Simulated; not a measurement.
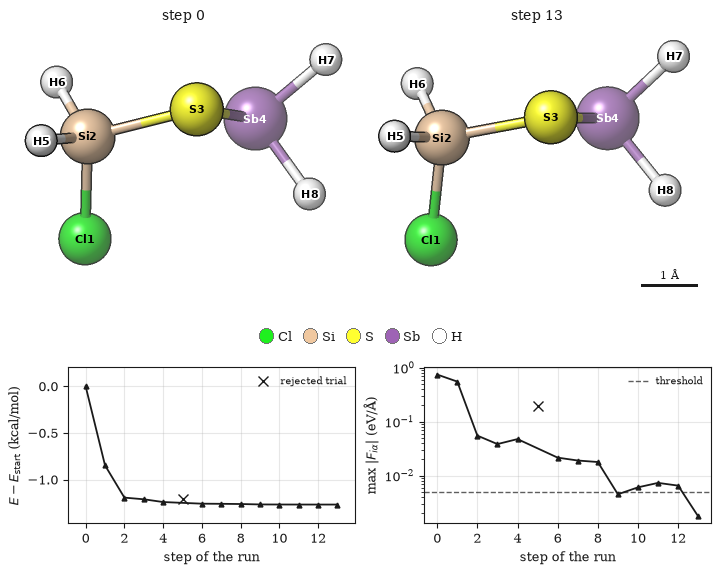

First and last geometry of a relaxation of SiSbH4SCl, with the history of the run. Style: ball-and-stick. Shown at a tilt.

The start comes from PBE-D4/def2-SVP.

These are results of RKS PBE0-D4/def2-TZVP, not measurements.

Input
```yaml
crystal:
  periodic: [false, false, false]
  atoms:
    - {symbol: Cl, position_ang: [-2.440596, 0.143641, -0.319227]}
    - {symbol: Si, position_ang: [-0.810361, 1.290831, 0.325171]}
    - {symbol: S, position_ang: [0.758166, 0.054896, 1.084182]}
    - {symbol: Sb, position_ang: [1.042795, -1.328487, -0.982689]}
    - {symbol: H, position_ang: [-1.250651, 2.170134, 1.455649]}
    - {symbol: H, position_ang: [-0.391244, 2.104284, -0.864781]}
    - {symbol: H, position_ang: [2.680473, -1.700988, -0.537010]}
    - {symbol: H, position_ang: [0.503619, -2.791511, -0.217195]}
basis:
  gaussian: {orbitals: def2-TZVP}
hamiltonian: {xc: pbe0, dispersion: d4}
relax: {f_tol: 0.005, max_steps: 150}
```

Run as
```bash
dft run in.yaml --threads 4 --pin off --events-out ev --progress --plain --max-ram 10444MiB
```

What do the curves and the structures tell?

Answer. It converged. Cl1 moves most after the best rigid fit: 0.15 Å. By element the largest moves are Cl 0.15 Å, S 0.15 Å, H 0.15 Å, Sb 0.04 Å, Si 0.03 Å. Among the contacts that change: S3–Sb4 2.503 → 2.443 Å, Cl1–Si2 2.095 → 2.061 Å, Sb4–H7 1.738 → 1.710 Å, Si2–S3 2.136 → 2.109 Å. Over 12 accepted moves (13 points after the start) the energy falls by 1.27 kcal/mol. The largest force component goes from 0.75 to 0.0017 eV/Å. The line search rejected the trial step at point 5 of the run, counted from 0. The run took 46 s on 4 threads of Arm Neoverse V2 (shared host).

```
step  E − E(0), kcal/mol  largest force component, eV/Å      note
   0                0.00                         0.7471          
   1               -0.85                         0.5537          
   2               -1.19                         0.0551          
   3               -1.21                         0.0384          
   4               -1.24                         0.0475          
   5               -1.21                         0.1935  rejected
   6               -1.26                         0.0215          
   7               -1.26                         0.0190          
   8               -1.26                         0.0178          
   9               -1.26                         0.0045          
  10               -1.27                         0.0060          
  11               -1.27                         0.0073          
  12               -1.27                         0.0065          
  13               -1.27                         0.0017
```
